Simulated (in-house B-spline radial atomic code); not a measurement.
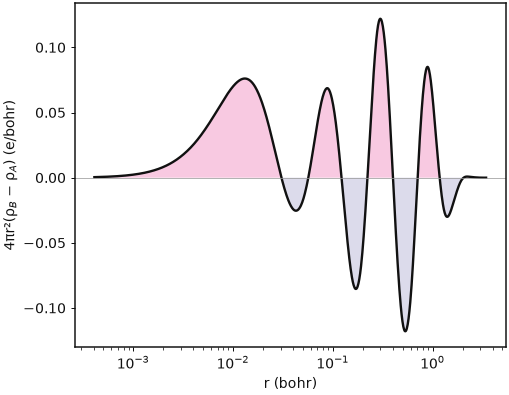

In⁸⁺ (Z = 49, 41 electrons) in [Kr] 4d5 (high spin) was computed by two methods: LDA (VWN5); PBE. Both runs are non-relativistic, spin-polarised and spherical. Computed with an in-house B-spline radial code.

The plot shows the radial density of run B less that of run A; on the logarithmic r axis, areas aren't charges.

A is LDA (VWN5) and B is PBE.

Q: How do the two densities differ?

Answer: B holds 0.042 electrons more than A where the difference is positive (most at r = 0.30 bohr) and as many fewer where it is negative (most at r = 0.53 bohr), out of 41 electrons.

Cost: of two timed runs behind this, the shorter took 0.08 s of wall time and the longer 0.21 s, on one thread (processor not recorded).
